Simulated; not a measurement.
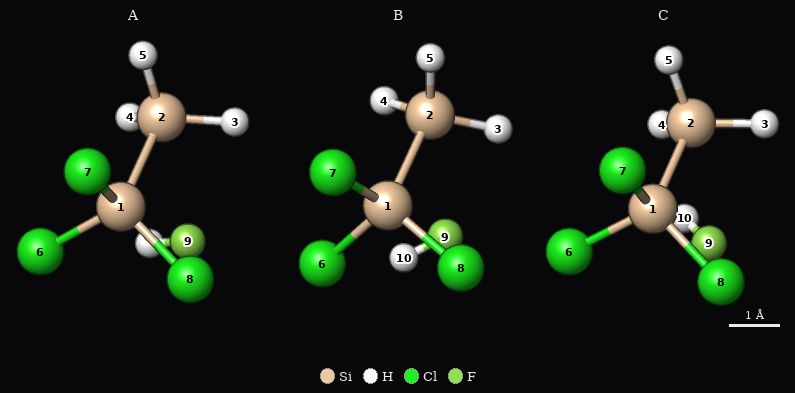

3 geometries from one relaxation of Si2H4Cl3F, in shuffled order. The picture is a ball-and-stick view, seen from a free direction.

The run was meant to prepare an end point of a later path (reaction) calculation, from a guessed geometry; whether the relaxed structure still is that end point isn't judged here.

Computed with an electronic-structure code, RKS B3LYP/6-31G*. Settings: no spin polarisation; force threshold 0.03 eV/Å; at most 50 steps.

> Put them in the order of the run, from the start to the converged end.

C, A, B. They are steps 0, 7, 22, at +0.238 eV, +0.059 eV relative to the last. H10 moves most after the best rigid fit: 0.87 Å. By element the largest moves are H 0.87 Å, Cl 0.53 Å, F 0.48 Å, Si 0.19 Å. Some distances before and after: Si1–Si2 2.259 → 2.356 Å, Si1–Cl6 2.079 → 2.102 Å, Si1–Cl7 2.087 → 2.075 Å, Si2–H4 1.491 → 1.483 Å. Among the angles between lasting bonds that change: Si2–Si1–Cl7 107.3° → 110.3°, H4–Si2–H5 106.6° → 109.5°, Si2–Si1–Cl8 116.1° → 113.3°. Among other motions, groups turn about Si1–Si2 by about 35°. Over 18 accepted moves (22 points after the start) the energy falls by 0.238 eV. Largest force component: 1.3 eV/Å at the start, 0.012 eV/Å at the end. The line search rejected the trial steps at points 6, 10, 14, 18 of the run, counted from 0. The forces were under the threshold at step 17 (counted from 0), but the run went on from there. Cost: 64 s on 4 threads of Arm Neoverse V1 (shared host), peak memory 0.33 GiB.
